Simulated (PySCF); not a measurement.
CH2SSi: geometry relaxation

- system: CH2SSi
- method: RKS PBE-D4/def2-SVP, density fitting (PySCF 2.14.0)

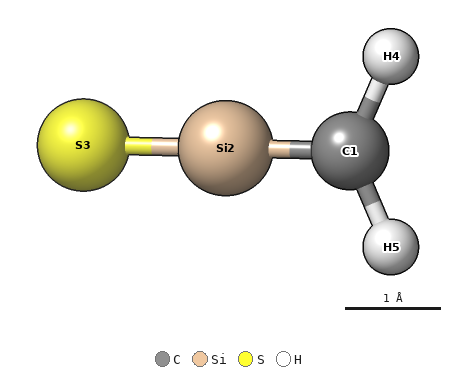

Fig. 1: The structure as given in the input (ball-and-stick view, seen at a tilt; atoms are numbered from 1 in the order of the input).

Input
```python
import json, numpy as np
from pyscf import gto, scf, dft, mp, cc
EV, BOHR = 27.211386245988, 0.529177210903
mol = gto.M(atom="""
C -0.398106 0.422055 -0.349823
Si 0.402174 -0.426625 0.353586
S 1.318481 -1.396529 1.156190
H -0.379302 1.460013 0.015807
H -0.943247 -0.058914 -1.175759
""", basis="def2-svp", charge=0, spin=0, max_memory=4335, verbose=0)
def mean_field(mol, dm=None):
    mf = dft.RKS(mol, xc="pbe").density_fit()
    mf.conv_tol = 1e-9; mf.grids.level = 4
    mf.kernel(dm0=dm)
    if not mf.converged: mf = mf.newton().run(mf.mo_coeff, mf.mo_occ)
    assert mf.converged
    return mf
def d4(mol):
    from pyscf.dispersion.dftd4 import DFTD4Dispersion
    real = gto.M(atom=[(mol.atom_pure_symbol(i), mol.atom_coord(i)) for i in range(5)], unit='B', charge=mol.charge, spin=None, basis='def2-svp', verbose=0)
    r = DFTD4Dispersion(real, xc="pbe", atm=True).get_dispersion(grad=True); return r["energy"], r["gradient"]
def energy_and_gradient(mol, dm=None):
    mf = mean_field(mol, dm); e, g = d4(mol)
    return mf, (mf.e_tot + e) * EV, (mf.nuc_grad_method().kernel()[:5] + g) * EV / BOHR
out = {}
# rational-function steps on a BFGS-updated Hessian; the first Hessian (eV/A^2) comes from GFN2-xTB
H = np.load("h0.npy"); x = mol.atom_coords(unit="A").ravel(); dm = old = None; trust = 0.2; steps = []
for it in range(90):
    mol.set_geom_(x.reshape(-1, 3), unit="A"); mf, e, g = energy_and_gradient(mol, dm); g = g.ravel(); dm = mf.make_rdm1()
    print(f"relax step {it + 1}: E = {e:.6f} eV, largest force component {abs(g).max():.4f} eV/A", flush=True); steps.append([e, x.reshape(-1, 3).tolist(), (-g).reshape(-1, 3).tolist()])
    if abs(g).max() < 0.03: out['converged'] = True; break
    if old is not None:
        s, z = x - old[0], g - old[1]
        if s @ z > 1e-8: H = H + np.outer(z, z) / (s @ z) - np.outer(H @ s, H @ s) / (s @ H @ s)
        trust = max(0.03, trust / 2) if e > old[2] + 1e-4 else min(0.35, trust * 1.3)
    w, V = np.linalg.eigh(H); w = np.maximum(abs(w), 0.08); f = V.T @ g; M = np.diag(np.append(w, 0.0)); M[-1, :-1] = M[:-1, -1] = f
    dx = V @ (-f / (w - np.linalg.eigvalsh(M)[0])); big = np.linalg.norm(dx.reshape(-1, 3), axis=1).max(); dx *= min(1, trust / big)
    old = (x, g, e); x = x + dx
out.update(energy=e, forces=steps[-1][2], positions=steps[-1][1], steps=steps)
out['s2'] = mf.spin_square()[0]; out['nelec'] = mol.nelec
print(f"Total energy {out['energy']:.6f} eV, <S^2> {out['s2']:.4f}")
json.dump(out, open("out.json", "w"), default=float)
```

Launch command:
```bash
OMP_NUM_THREADS=2 python run.py
```

Log
```
relax step 1: E = -19756.283998 eV, largest force component 19.0106 eV/A
relax step 2: E = -19759.340003 eV, largest force component 14.1739 eV/A
relax step 3: E = -19763.271655 eV, largest force component 5.9187 eV/A
relax step 4: E = -19764.251202 eV, largest force component 2.6440 eV/A
relax step 5: E = -19764.495514 eV, largest force component 1.0218 eV/A
relax step 6: E = -19764.523876 eV, largest force component 0.7260 eV/A
relax step 7: E = -19764.526046 eV, largest force component 0.6325 eV/A
relax step 8: E = -19764.527589 eV, largest force component 0.5365 eV/A
relax step 9: E = -19764.529842 eV, largest force component 0.4671 eV/A
relax step 10: E = -19764.535035 eV, largest force component 0.0511 eV/A
relax step 11: E = -19764.535100 eV, largest force component 0.0068 eV/A
```

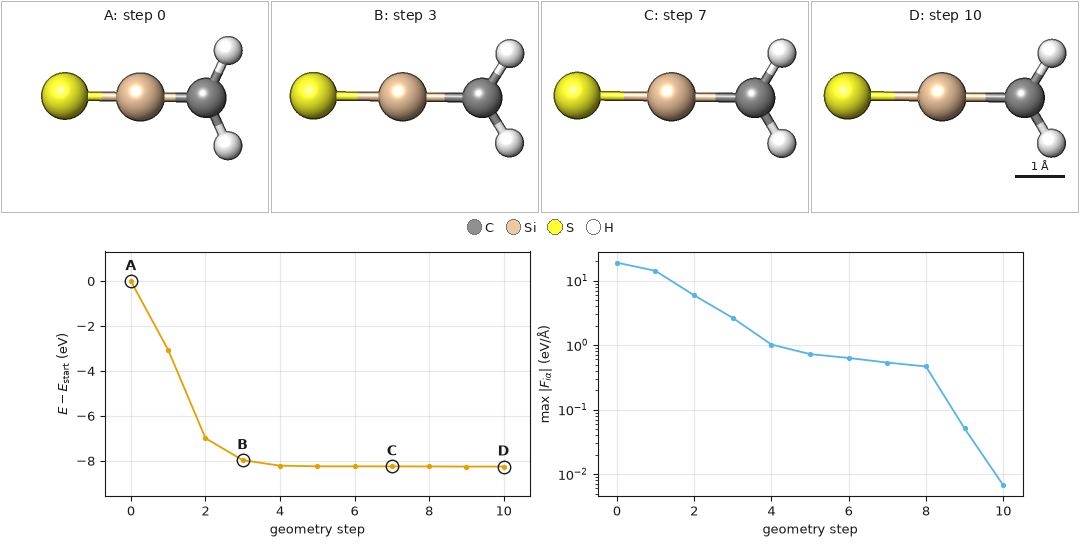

Fig. 2: Frames of the relaxation (ball-and-stick view, seen at a tilt) above the curves, on which the letters mark them (the first geometry is step 0 here and step 1 in the log).

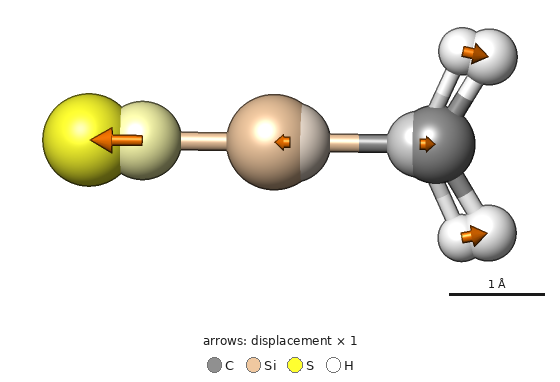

Fig. 3: Start (faint) and end (solid) with the displacements as orange arrows, at true length (ball-and-stick view, seen at a tilt). The two geometries are laid on each other by the best rigid fit. Over 10 geometry steps the energy falls by 8.251 eV. The largest force component goes from 19 to 0.0068 eV/Å. The atom that moves furthest after the best rigid fit is S3 (0.56 Å). Largest moves by element: S 0.56 Å, H 0.29 Å, C 0.17 Å, Si 0.17 Å. Among the contacts that change: Si2–S3 1.557 → 1.950 Å, C1–Si2 1.362 → 1.705 Å. Among the angles that change: H4–C1–H5 132.1° → 119.2°, Si2–C1–H4 114.0° → 120.6°, Si2–C1–H5 114.0° → 120.3°. (Atoms are counted from 1 in the order of the input.)

```
Total energy -19764.535100 eV, <S^2> 0.0000
```

Trajectory as extended XYZ (Å, eV, eV/Å), 11 frames, from step=1 to step=11
```
5
Properties=species:S:1:pos:R:3:forces:R:3 step=1 energy=-19756.28400
C    -0.3981    0.4221   -0.3498  -15.2275  16.1539 -13.3750
Si    0.4022   -0.4266    0.3536   -1.4607   1.5199  -1.2396
S     1.3185   -1.3965    1.1562   17.9575 -19.0106  15.7332
H    -0.3793    1.4600    0.0158   -0.7897   0.2465  -0.8883
H    -0.9432   -0.0589   -1.1758   -0.4800   1.0904  -0.2307
5
Properties=species:S:1:pos:R:3:forces:R:3 step=2 energy=-19759.34000
C    -0.3963    0.4204   -0.3481  -10.8832  11.5336  -9.5627
Si    0.4383   -0.4649    0.3854   -1.8252   1.9116  -1.5702
S     1.3875   -1.4696    1.2166   13.3878 -14.1739  11.7276
H    -0.4486    1.4742   -0.0645   -0.3649   0.3019  -0.3488
H    -0.9810    0.0401   -1.1894   -0.3148   0.4269  -0.2462
5
Properties=species:S:1:pos:R:3:forces:R:3 step=3 energy=-19763.27166
C    -0.4405    0.4671   -0.3868   -3.8127   4.0589  -3.3432
Si    0.4752   -0.5045    0.4179   -1.4634   1.5424  -1.2710
S     1.5064   -1.5960    1.3202    5.5899  -5.9187   4.8942
H    -0.5070    1.5266   -0.1187   -0.1388   0.1980  -0.1048
H    -1.0342    0.1068   -1.2327   -0.1753   0.1195  -0.1755
5
Properties=species:S:1:pos:R:3:forces:R:3 step=4 energy=-19764.25120
C    -0.4695    0.4986   -0.4114   -1.3509   1.4056  -1.1944
Si    0.4956   -0.5264    0.4353   -1.0893   1.1532  -0.9493
S     1.5792   -1.6740    1.3820    2.4949  -2.6440   2.1810
H    -0.5380    1.5626   -0.1441   -0.0342   0.0417  -0.0274
H    -1.0676    0.1393   -1.2621   -0.0208   0.0437  -0.0103
5
Properties=species:S:1:pos:R:3:forces:R:3 step=5 energy=-19764.49551
C    -0.4922    0.5212   -0.4296   -0.1187   0.1591  -0.0941
Si    0.5070   -0.5380    0.4432   -0.8247   0.8716  -0.7194
S     1.6285   -1.7242    1.4181    0.9658  -1.0218   0.8411
H    -0.5555    1.5844   -0.1549    0.0001   0.0079   0.0039
H    -1.0883    0.1571   -1.2781   -0.0227  -0.0166  -0.0320
5
Properties=species:S:1:pos:R:3:forces:R:3 step=6 energy=-19764.52388
C    -0.5037    0.5352   -0.4312    0.2223  -0.3338   0.1558
Si    0.5123   -0.5444    0.4389   -0.6867   0.7260  -0.5897
S     1.6544   -1.7545    1.4119    0.4256  -0.4514   0.3641
H    -0.5603    1.5944   -0.1444   -0.0006   0.0451   0.0159
H    -1.1050    0.1716   -1.2803    0.0392   0.0144   0.0537
5
Properties=species:S:1:pos:R:3:forces:R:3 step=7 energy=-19764.52605
C    -0.5146    0.5276   -0.4384    0.3989  -0.1826   0.4156
Si    0.5185   -0.5348    0.4412   -0.6165   0.6325  -0.5261
S     1.6817   -1.7286    1.4251    0.2763  -0.2828   0.2356
H    -0.5850    1.5922   -0.1552    0.0095  -0.1219  -0.0291
H    -1.1068    0.1503   -1.2805   -0.0685  -0.0450  -0.0963
5
Properties=species:S:1:pos:R:3:forces:R:3 step=8 energy=-19764.52759
C    -0.5152    0.5431   -0.4281    0.3362  -0.4926   0.2310
Si    0.5156   -0.5434    0.4286   -0.5151   0.5365  -0.4315
S     1.6797   -1.7661    1.3898    0.1408  -0.1479   0.1180
H    -0.5666    1.5991   -0.1325   -0.0084   0.0789   0.0182
H    -1.1257    0.1798   -1.2712    0.0461   0.0254   0.0645
5
Properties=species:S:1:pos:R:3:forces:R:3 step=9 energy=-19764.52984
C    -0.5124    0.5407   -0.4346    0.2896  -0.3809   0.2191
Si    0.5098   -0.5384    0.4342   -0.4440   0.4671  -0.3787
S     1.6672   -1.7553    1.4109    0.1383  -0.1459   0.1179
H    -0.5691    1.5995   -0.1459   -0.0061   0.0433   0.0085
H    -1.1150    0.1720   -1.2796    0.0219   0.0167   0.0331
5
Properties=species:S:1:pos:R:3:forces:R:3 step=10 energy=-19764.53504
C    -0.5081    0.5388   -0.4484    0.0196  -0.0011   0.0244
Si    0.4914   -0.5221    0.4388   -0.0407   0.0511  -0.0339
S     1.6388   -1.7329    1.4470    0.0208  -0.0230   0.0178
H    -0.5726    1.6046   -0.1788    0.0034  -0.0319  -0.0064
H    -1.1034    0.1615   -1.2934   -0.0031   0.0049  -0.0024
5
Properties=species:S:1:pos:R:3:forces:R:3 step=11 energy=-19764.53510
C    -0.5075    0.5409   -0.4495    0.0010  -0.0042   0.0006
Si    0.4887   -0.5225    0.4361   -0.0015   0.0068   0.0000
S     1.6339   -1.7376    1.4436    0.0038  -0.0047   0.0030
H    -0.5714    1.6049   -0.1770    0.0013   0.0010   0.0017
H    -1.1021    0.1676   -1.2965   -0.0047   0.0011  -0.0057
```

Results in brief

| quantity | value |
| --- | --- |
| outcome | converged |
| total energy | −19764.5351 eV |
| largest force (length of the vector) at the end | 0.008 eV/Å |
| hardware | 2 threads of Arm Neoverse V1, 23 GiB of memory available, shared host |
| wall time | 31 s (CPU time 58 s) |
| peak memory | 0.59 GiB |
